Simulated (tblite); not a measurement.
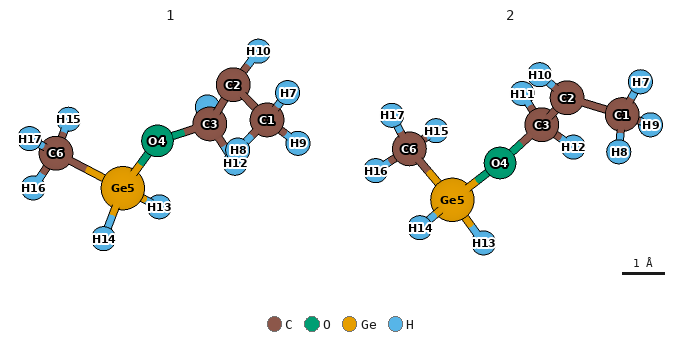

Two geometries of C$_{4}$H$_{11}$GeO (multiplicity 2), drawn at one scale. One is the start of a relaxation, the other its converged end. The picture is a ball-and-stick view, seen at a tilt.

All numbers below come from GFN2-xTB geometry optimisation, gas phase in tblite. 

> Which geometry has the lower energy?

Structure 2 is the relaxed one. H10 moves most after the best rigid fit: 1.99 Å. Largest moves by element: H 1.99 Å, O 0.54 Å, C 0.47 Å, Ge 0.40 Å. Near-neighbour distances that change, for instance: C1–C2 1.540 → 1.476 Å, Ge5–H14 1.541 → 1.498 Å, C3–O4 1.399 → 1.432 Å, C3–H12 1.126 → 1.096 Å. Bond angles that change, for instance: C1–C2–C3 107.0° → 121.8°, C3–O4–Ge5 113.9° → 126.9°, O4–Ge5–H14 108.1° → 98.9°. Among other motions, groups turn about O4–Ge5 by about 60°. Over 207 geometry steps the energy falls by 20.1 kcal/mol. The run took 1 s on 1 thread of Arm Neoverse V2 (shared host).
